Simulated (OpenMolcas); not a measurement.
# triplet CHFO: a chain of runs

Wanted: the energy (UHF/STO-3G), then the energy (CASSCF(2,2)/STO-3G), then the energy (CASPT2(2,2)/STO-3G), then the energy (SC-NEVPT2(2,2)/STO-3G), then the energy (MRCI(2,2)/STO-3G) of triplet CHFO. 

The results are computed with OpenMolcas 26.06.

2 further runs of the same task are left out: 1 that didn't finish, 1 set aside as unsound or not needed.

## 1. The structure to begin with

CHFO has 4 atoms, charge 0, and is taken as a triplet. SMILES of the parent species: `O=CF`. The coordinates come from a GFN2-xTB relaxation. That shape belongs to the parent species and isn't relaxed for this state.

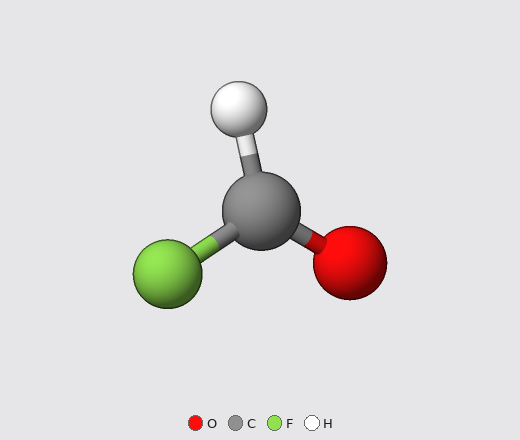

The structure, seen from a chosen angle (oxygen red, carbon grey, fluorine green, hydrogen white).

## 2. A single-point energy at UHF/STO-3G (run 1)

File mol.xyz:

```xyz
4

O     -0.889680     0.196020     0.829980
C     -0.049740     0.073340     0.022930
F      0.584370    -1.090860    -0.181350
H      0.355050     0.821510    -0.671560
```

File step1.input:

```
&GATEWAY
BASLIB
$CurrDir
COORD
mol.xyz
BASIS
STO-3G
GROUP
NoSym
&SEWARD
&SCF
UHF
SPIN
3
SCRAMBLE
0.25
PRORBITALS
1 1
```

The basis set STO-3G is read from a file made from the Basis Set Exchange's data (not shown).

Started as:

```sh
$ export MOLCAS_MEM=1860
$ pymolcas step1.input > step1.log
```

Log:

```text
--- Start Module: gateway ---
[...]
--- Stop Module: gateway /rc=_RC_ALL_IS_WELL_ ---
--- Start Module: seward ---
[...]
      Basis functions           16
--- Stop Module: seward /rc=_RC_ALL_IS_WELL_ ---
--- Start Module: scf ---
[...]
       Convergence after  20 Iterations
[...]
::    Total SCF energy                               -209.6951980325
[...]
      Total spin, S                                     1.0016107895
[...]
      Total electronic charge=   24.000000
      Total            charge=   -0.000000
[...]
      Dipole Moment (debye):
      Origin of the operator (angstrom)=   -0.0702   -0.3309    0.1964
                   X=  7.6045E-02               Y=  8.0108E-01               Z= -3.8054E-01           Total=  8.9012E-01
      Quadrupole Moment (debye*angstrom):
[...]
--- Stop Module: scf /rc=_RC_ALL_IS_WELL_ ---
[...]
```

Run time: 1.9 s. Hardware: 1 thread of Arm Neoverse V1, shared host; peak memory 0.37 GiB.

## 3. The energy at CASSCF(2,2)/STO-3G (run 2)

mol.xyz is that of step 2.

File step2.inp:

```
&gateway
baslib = $CurrDir
coord = mol.xyz
basis = STO-3G
group = NoSym
&seward
&rasscf
fileorb = $CurrDir/step1.UnaOrb
spin = 3
nactel = 2 0 0
inactive = 11
ras2 = 2
orblisting = Nothing
orbappear = Compact
```

The basis set STO-3G is read from a file made from the Basis Set Exchange's data (not shown).

Started as:

```sh
$ export MOLCAS_MEM=1860
$ pymolcas step2.inp > step2.log
```

Log:

```text
--- Start Module: gateway ---
[...]
--- Stop Module: gateway /rc=_RC_ALL_IS_WELL_ ---
--- Start Module: seward ---
[...]
      Basis functions           16
--- Stop Module: seward /rc=_RC_ALL_IS_WELL_ ---
--- Start Module: rasscf ---
[...]
      Number of active orbitals                  2
[...]
      Spin quantum number                      1.0
[...]
      Active orbitals                            2
[...]
      Number of CSFs                             1
[...]
      Number of root(s) required                 1
[...]
      Convergence after  9 iterations
[...]
      printout of CI-coefficients larger than  0.05 for root  1
      energy=    -209.692743
      conf/sym  11     Coeff  Weight
             1  uu   1.00000 1.00000
      Natural orbitals and occupation numbers for root  1
      sym 1:   1.000000   1.000000
      ************************************************************************************************************************
      *                                                    Final results                                                     *
[...]
::    RASSCF root number  1 Total energy:   -209.69274332
[...]
      Total electronic charge=   24.000000
      Total            charge=   -0.000000
[...]
      Dipole Moment (debye):
      Origin of the operator (angstrom)=   -0.0702   -0.3309    0.1964
                   X=  7.0952E-02               Y=  7.9831E-01               Z= -3.7432E-01           Total=  8.8456E-01
      Quadrupole Moment (debye*angstrom):
[...]
--- Stop Module: rasscf /rc=_RC_ALL_IS_WELL_ ---
[...]
```

Wall time 1.7 s (1 thread of Arm Neoverse V1, shared host); peak memory 0.37 GiB.

## 4. The energy at CASPT2(2,2)/STO-3G (run 3)

mol.xyz is that of step 3.

File step3.input:

```
>>> EXPORT MOLCAS_PRINT=2

&gateway
  baslib=$CurrDir
  coord=mol.xyz
  basis=STO-3G
  group=NoSym

&seward

&rasscf
  fileorb=$CurrDir/step2.RasOrb
  spin=3
  nactel=2 0 0
  inactive=11
  ras2=2
  orblisting=Nothing
  orbappear=Compact

&caspt2
  imaginary=0.1
  frozen=3
```

The basis set STO-3G is read from a file made from the Basis Set Exchange's data (not shown).

Started as:

```sh
$ export MOLCAS_MEM=1860
$ pymolcas step3.input > step3.log
```

Log:

```text
--- Start Module: gateway ---
[...]
--- Stop Module: gateway /rc=_RC_ALL_IS_WELL_ ---
[...]
      Basis functions           16
[...]
--- Start Module: rasscf ---
[...]
      Number of active orbitals                  2
[...]
      Spin quantum number                      1.0
[...]
      Active orbitals                            2
[...]
      Number of CSFs                             1
[...]
      Number of root(s) required                 1
[...]
      Convergence after  4 iterations
[...]
      printout of CI-coefficients larger than  0.05 for root  1
      energy=    -209.692743
      conf/sym  11     Coeff  Weight
             1  uu   1.00000 1.00000
      Natural orbitals and occupation numbers for root  1
      sym 1:   1.000000   1.000000
      ************************************************************************************************************************
      *                                                    Final results                                                     *
[...]
::    RASSCF root number  1 Total energy:   -209.69274332
[...]
      Total electronic charge=   24.000000
      Total            charge=   -0.000000
[...]
      Dipole Moment (debye):
      Origin of the operator (angstrom)=   -0.0702   -0.3309    0.1964
                   X=  7.0947E-02               Y=  7.9831E-01               Z= -3.7431E-01           Total=  8.8456E-01
      Quadrupole Moment (debye*angstrom):
[...]
--- Stop Module: rasscf /rc=_RC_ALL_IS_WELL_ ---
--- Start Module: caspt2 ---
[...]
 ###    WARNING: User changed nr of frozen orbitals.                         ###
 ###############################################################################
[...]
      E2 (Variational):          -0.0721574570
      Total energy:            -209.7649007775
[...]
      Reference weight:           0.97178
[...]
::    CASPT2 Root  1     Total energy:   -209.76490078
[...]
--- Stop Module: caspt2 /rc=_RC_ALL_IS_WELL_ ---
[...]
```

Run time: 1.7 s. Hardware: 1 thread of Arm Neoverse V1, shared host; peak memory 0.37 GiB.

## 5. The energy at SC-NEVPT2(2,2)/STO-3G (run 4)

mol.xyz is that of step 4.

File step4.inp:

```
* CHFO NEVPT2

&gateway
  baslib
  $CurrDir
  coord
  mol.xyz
  basis
  STO-3G
  group
  NoSym

&seward

&rasscf
  fileorb
  $CurrDir/step2.RasOrb
  spin
  3
  nactel
  2 0 0
  inactive
  11
  ras2
  2
  orblisting
  Nothing
  orbappear
  Compact

&caspt2
  sc-nevpt2
  frozen
  3
```

The basis set STO-3G is read from a file made from the Basis Set Exchange's data (not shown).

Started as:

```sh
$ export MOLCAS_MEM=1860
$ pymolcas step4.inp > step4.log
```

Log:

```text
--- Start Module: gateway ---

                                              &GATEWAY

                       available to each process: 1.9 GB of memory, 1 thread

 Basis Set     1 Label: O.STO-3G
 Basis set is read from library:.
 basistype.tbl is not found

 Basis Set     2 Label: C.STO-3G
 Basis set is read from library:.
 basistype.tbl is not found

 Basis Set     3 Label: F.STO-3G
 Basis set is read from library:.
 basistype.tbl is not found

 Basis Set     4 Label: H.STO-3G
 Basis set is read from library:.
 basistype.tbl is not found

++    Symmetry information:
      ---------------------

                    Character Table for C1

                             E
                    a        1  x, y, xy, Rz, z, xz, Ry, yz, Rx, I
--

++    Basis set information:
      ----------------------

      Basis set label: O.STO-3G.........

      Electronic valence basis set:
      ------------------
      Associated Effective Charge   8.000000 au
      Associated Actual Charge      8.000000 au
      Nuclear Model: Point charge

[... 133 lines left out ...]
      Nuclear repulsion energy =   67.64217965
[... 76 lines left out ...]
      Convergence after  4 iterations
[... 10 lines left out ...]
      printout of CI-coefficients larger than  0.05 for root  1
[... 1 line left out ...]
      conf/sym  11     Coeff  Weight
[... 6 lines left out ...]
      *                                                    Final results                                                     *
[... 6 lines left out ...]
      RASSCF energy for state  1                   -209.69274332
[... 12 lines left out ...]
::    RASSCF root number  1 Total energy:   -209.69274332
[... 29 lines left out ...]
      Dipole Moment (debye):
[... 28 lines left out ...]
      Spin density orbitals for root   1 are written to the SPDORB.1 file
[... 56 lines left out ...]
      Imaginary shift                            0.00
[... 11 lines left out ...]
++ NEVPT2 computation for group   1

********************************************************************************
 Multi-State initialization phase begins for group   1
--------------------------------------------------------------------------------
********************************************************************************
 Compute H0 matrices for state    1
--------------------------------------------------------------------------------
--------------------------------------------------------------------------------
 H0 matrices have been computed.

********************************************************************************
  NEVPT2 EQUATION SOLUTION
--------------------------------------------------------------------------------
 ###############################################################################
 ###    Location: AixRd                                                      ###
 ###    File: LUCIEX                                                         ###
 ###    Premature abort while reading buffer from disk                       ###
 ###    End of file reached                                                  ###
 ###############################################################################

--- Stop Module: caspt2 /rc=-6 ---

.########################.
.# Non-zero return code #.
.########################.

    Timing: Wall=1.49 User=1.12 System=0.36
```

It took 1.7 s on 1 thread of Arm Neoverse V1, shared host; peak memory 0.37 GiB.

The run ended with an error.

## 6. The energy at MRCI(2,2)/STO-3G (run 5)

mol.xyz is that of step 5.

File step5.input:

```
* CHFO MRCI
>>> EXPORT MOLCAS_PRINT=2
&GATEWAY
BasLib
$CurrDir
Coord
mol.xyz
Basis
STO-3G
Group
NoSym
&SEWARD
&RASSCF
FileOrb
$CurrDir/step2.RasOrb
Spin
3
Nactel
2 0 0
Inactive
11
Ras2
2
OrbListing
Nothing
OrbAppear
Compact
&MOTRA
LumOrb
Frozen
3
&GUGA
Electrons
18
Spin
3
Inactive
8
Active
2
CIAll
1
&MRCI
SDCI
```

The basis set STO-3G is read from a file made from the Basis Set Exchange's data (not shown).

Started as:

```sh
$ export MOLCAS_MEM=1860
$ pymolcas step5.input > step5.log
```

Log:

```text
--- Start Module: gateway ---
[...]
--- Stop Module: gateway /rc=_RC_ALL_IS_WELL_ ---
[...]
      Basis functions           16
[...]
      Number of active orbitals                  2
[...]
      Spin quantum number                      1.0
[...]
      Active orbitals                            2
[...]
      Number of CSFs                             1
[...]
      Number of root(s) required                 1
[...]
      Convergence after  4 iterations
[...]
      printout of CI-coefficients larger than  0.05 for root  1
      energy=    -209.692743
      conf/sym  11     Coeff  Weight
             1  uu   1.00000 1.00000
      Natural orbitals and occupation numbers for root  1
      sym 1:   1.000000   1.000000
      ************************************************************************************************************************
      *                                                    Final results                                                     *
[...]
::    RASSCF root number  1 Total energy:   -209.69274332
[...]
      Dipole Moment (debye):
      Origin of the operator (angstrom)=   -0.0702   -0.3309    0.1964
                   X=  7.0947E-02               Y=  7.9831E-01               Z= -3.7431E-01           Total=  8.8456E-01
      Quadrupole Moment (debye*angstrom):
[...]
      *** WARNING: Default frozen orbitals is overwritten by user input.
      *** Default values:   3
[...]
--- Start Module: guga ---
[...]
--- Stop Module: guga /rc=_RC_ALL_IS_WELL_ ---
--- Start Module: mrci ---
[...]
       (But an ACPF correction will be computed)
       USE THE DEFAULT ACPF G-VALUE GFAC=  0.11111111111111110
[...]
                      CI ENERGY:  -209.78609989
[...]
                ACPF CORRECTION:    -0.00496976
[...]
      Total electronic charge=   24.000000
      Total            charge=   -0.000000
[...]
     ACPF CORRECTION:     -0.00496976
[...]
  CI State   1     Total energy:   -209.78609989     QDav:     -0.00562843     QACPF:     -0.00496976
[...]
--- Stop Module: mrci /rc=_RC_ALL_IS_WELL_ ---
[...]
```

Run time: 1.9 s. Hardware: 1 thread of Arm Neoverse V1, shared host; peak memory 0.37 GiB.

## 7. What came out

| quantity | value |
| --- | --- |
| run 1, UHF/STO-3G: total energy | -209.69520 Eh |
| run 1, UHF/STO-3G: dipole moment | 0.89 D |
| run 1, UHF/STO-3G: HOMO energy (highest over α and β) | -5.62 eV |
| run 1, UHF/STO-3G: LUMO energy (lowest over α and β) | 5.35 eV |
| run 1, UHF/STO-3G: ⟨S²⟩ | 2.005 |
| run 2, CASSCF(2,2)/STO-3G: total energy | -209.69274 Eh |
| run 2, CASSCF(2,2)/STO-3G: dipole moment (CASSCF density) | 0.88 D |
| run 3, CASPT2(2,2)/STO-3G: total energy | -209.76490 Eh |
| run 3, CASPT2(2,2)/STO-3G: dipole moment (CASSCF density) | 0.88 D |
| run 5, MRCI(2,2)/STO-3G: total energy | -209.78610 Eh |
| run 5, MRCI(2,2)/STO-3G: dipole moment (CASSCF density) | 0.88 D |
| run 4, SC-NEVPT2(2,2)/STO-3G | no result (crashed) |

Mulliken charges (run 1, UHF/STO-3G) run from -0.12 on F3 to +0.11 on C2; they depend strongly on the basis. 1 of the 5 runs did not end normally.
